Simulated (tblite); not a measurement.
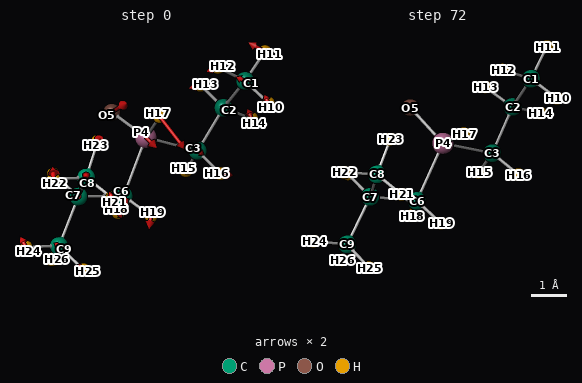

The structure of C7H17OP before (left) and after (right) a relaxation, at one scale. The red arrows give the displacements, 2 times their true length.

Style: ball-and-stick. Shown from a free direction.

Level of theory: tblite 0.8.0, GFN2-xTB geometry optimisation, gas phase. 

Summarise the run.

The energy falls by 6.40 kcal/mol in 72 geometry steps. The largest move after the best rigid fit is that of an H atom, 0.63 Å. Largest moves by element: H 0.63 Å, O 0.57 Å, P 0.26 Å, C 0.16 Å. Some distances before and after: O–P 1.494 → 1.465 Å, H–P 1.413 → 1.395 Å, C–H 1.075 → 1.092 Å, C–H 1.107 → 1.093 Å. Among the angles between lasting bonds that change: O–P–C 108.4° → 114.5°, C–P–H 109.7° → 103.7°, C–P–H 109.3° → 103.6°. The run took 0.68 s on 1 thread of Arm Neoverse V1, on a shared host.
